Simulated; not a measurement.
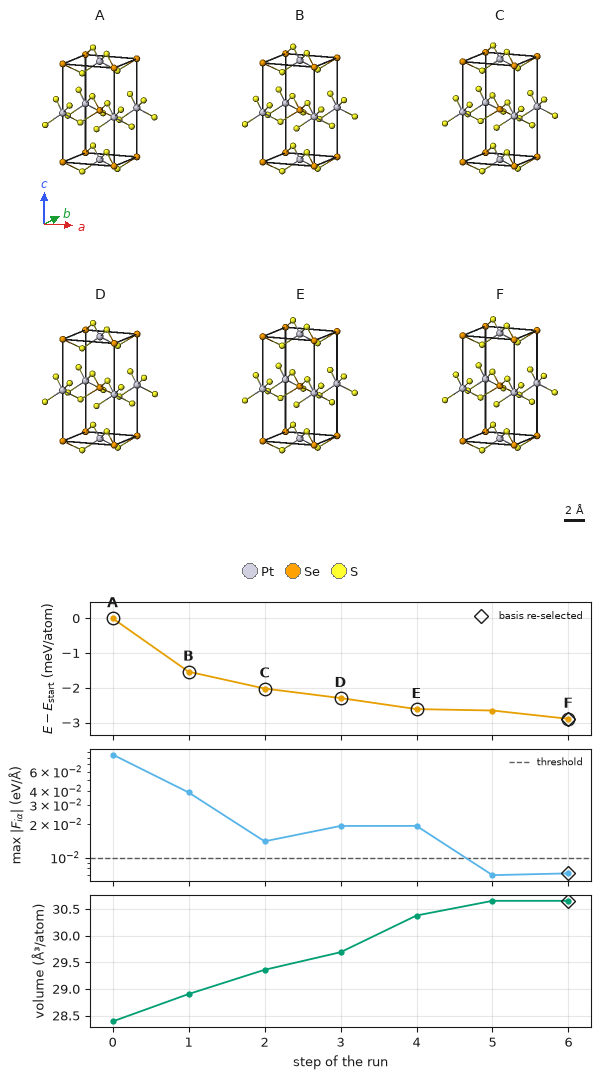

Frames of a relaxation of a crystal of PtSeS4 (a generated structure, set up in I-42m), marked on the history of the run. The picture is a ball-and-stick view of the conventional cell (2 times the calculation's cell), seen slightly off an axis. Lengths and directions refer to the drawn axes.

Level of theory: DFT PBE, scalar-relativistic, plane waves, PAW. Settings: plane-wave cutoff 420 eV; k-point mesh 10 × 10 × 10; occupations gaussian; smearing width 0.1 eV; no spin polarisation; cell and atoms relaxed; force threshold 0.01 eV/Å; at most 80 steps.

Q: Describe the path.

A: The largest moves relative to the cell, 0.11 Å, are those of S atoms. Se and Pt stay in place. The drawn cell changes as follows: a = b 5.766 → 5.779 Å (+0.2 %), c 10.249 → 11.014 Å (+7.5 %); the volume changes by +8.0 %. Near-neighbour distances that change, for instance: S–Se 2.414 → 2.395 Å. The space group stays I-42m (No. 121). The energy falls by 2.9 meV per atom in 5 accepted moves (6 points after the start). Largest force component: 0.086 eV/Å at the start, 0.0072 eV/Å at the end. Pressure: −0.03 GPa at the start and 0.02 GPa at the end. At 1 point the geometry stayed and the basis and grid were re-selected for the new cell (energy shift of 0.2 meV per atom at most each time). The run took 4.4 min on 1 thread of Intel(R) Xeon(R) Platinum 8488C (Sapphire Rapids) (shared host), peak memory 0.81 GiB. Energy changes below include the shifts from bases selected anew. From step 0 to 1: S atoms move most (0.04 Å), volume +1.8 %, energy −1.5 meV per atom. From step 1 to 2: S atoms move most (0.03 Å), volume +1.6 %, energy −0.5 meV per atom. From step 2 to 3: volume +1.1 %, energy −0.3 meV per atom. From step 3 to 4: S atoms move most (0.02 Å), volume +2.3 %, energy −0.3 meV per atom. From step 4 to 6: volume +0.9 %, energy −0.3 meV per atom.

```
step  E − E(0), meV/atom  largest force component, eV/Å  pressure, GPa  volume, Å³/atom                      note
   0                0.00                         0.0858          -0.03           28.391                          
   1               -1.53                         0.0389           0.05           28.906                          
   2               -2.02                         0.0140           0.03           29.361                          
   3               -2.29                         0.0194           0.06           29.691                          
   4               -2.61                         0.0194           0.04           30.380                          
   5               -2.65                         0.0069           0.01           30.656                          
   6               -2.89                         0.0072           0.02           30.656  same geometry, new basis
```
